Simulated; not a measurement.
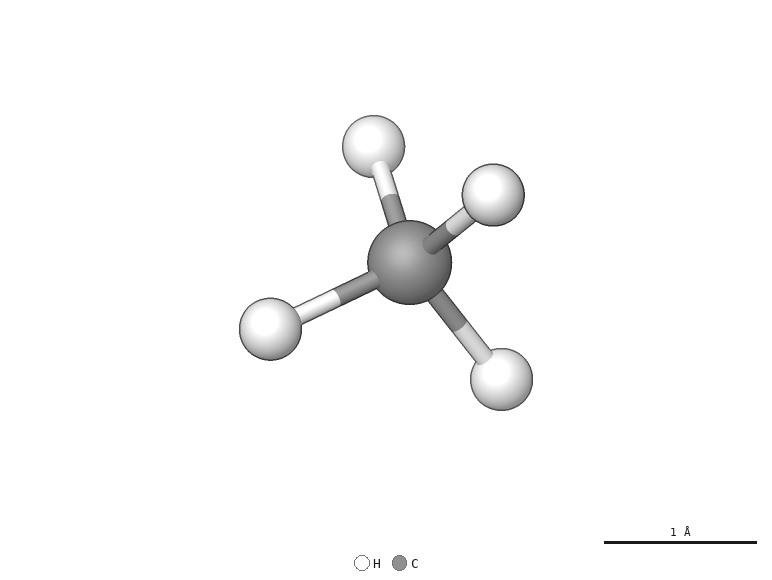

Every bond is drawn as one stick, whatever its order.

Describe the molecule.

It has 5 atoms: 1 carbon and 4 hydrogen (CH4). The point group is Td. Coordination: 1 C tetrahedral.

The parts below concern this one geometry. Atoms keep their numbers from picture to picture. The geometry was computed by an optimisation with PBE0-D4/def2-TZVP.

**Vibrations**

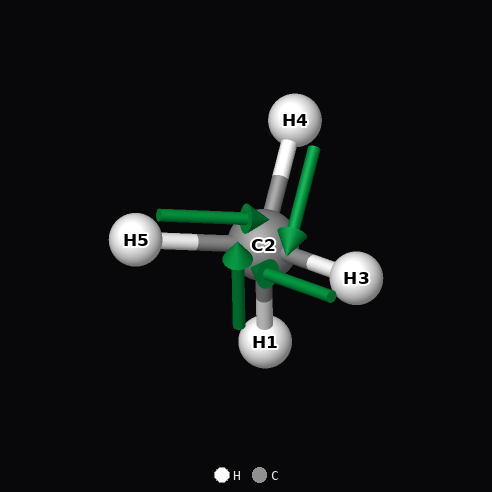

The arrows show one normal mode. Harmonic vibrations computed with RKS PBE0-D4/def2-TZVP at a stationary point of the same level.

What kind of motion is it?

Answer. Mostly in-phase stretching of 4 C–H bonds.

Estimate its harmonic wavenumber.

Answer. 3048 cm⁻¹; it is mode 6 of 9 counted from the lowest.

**Electronic properties**

Method: RKS PBE0-D4/def2-TZVPP.

What does the calculation give?

- HOMO energy (Kohn–Sham orbital): −10.98 eV
- LUMO energy (Kohn–Sham orbital): 1.70 eV
- HOMO–LUMO gap: 12.68 eV

**Charges**

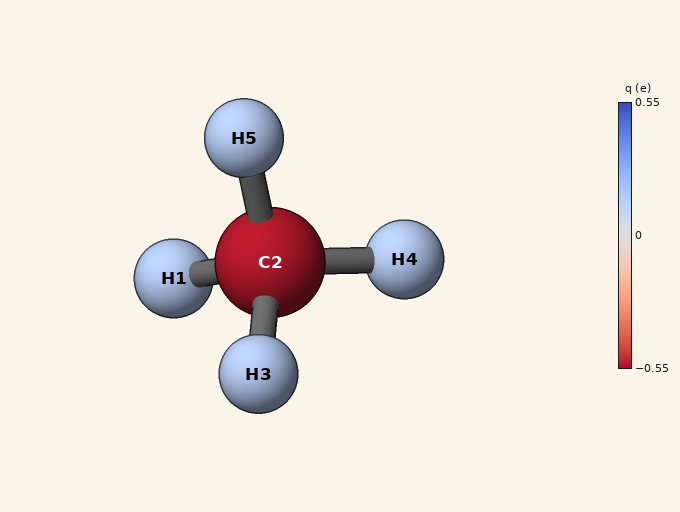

Atoms are coloured by their Mulliken charges. Properties computed with RKS PBE0-D4/def2-TZVP.

Give the Mulliken charges atom by atom.

```csv
atom,value (e)
H1,0.13
C2,−0.53
H3,0.13
H4,0.13
H5,0.13
```

**Thermal motion**

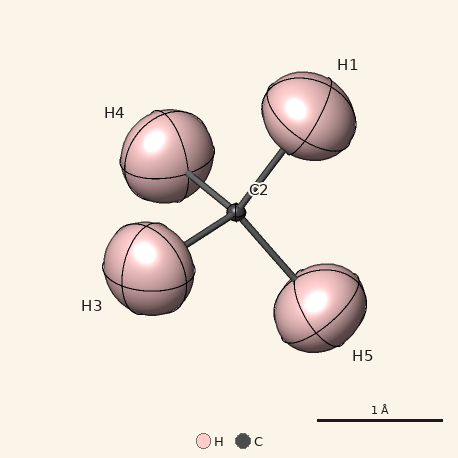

Displacement ellipsoids at the 50 % level, enlarged 3 times, from the internal vibrations of the free molecule (harmonic, no overall translation or rotation; no half-axis is drawn under 0.075 Å). Vibrations computed with RKS PBE0-D4/def2-TZVP. Temperature: 600 K.

Which atom moves most?

Answer. H1, H3, H4, H5, with U_eq = 0.0064 Å².

List U_eq and the three principal root-mean-square amplitudes for each kind of atom.

```tsv
atom	U_eq (Å²)	rms amplitudes (Å)
H1, H3, H4, H5	0.0064	0.071, 0.084, 0.084
C2	0.00022	0.015, 0.015, 0.015
```

Mulliken values depend strongly on the basis set and can even reverse the polarity of a bond.

Wall times with 5 atoms in the input: PBE0-D4/def2-TZVPP, 0.46 s; PBE0-D4/def2-TZVP relaxation, 1.1 s; PBE0-D4/def2-TZVP vibrational analysis, 2.3 s. They ran on 4 threads of Arm Neoverse N1. Launch command: `dft run in.yaml --threads 4 --pin off --events-out ev --progress --plain --max-ram 9574MiB`. This isn't a like-for-like benchmark. The hosts were shared with other jobs. The program was a development build.
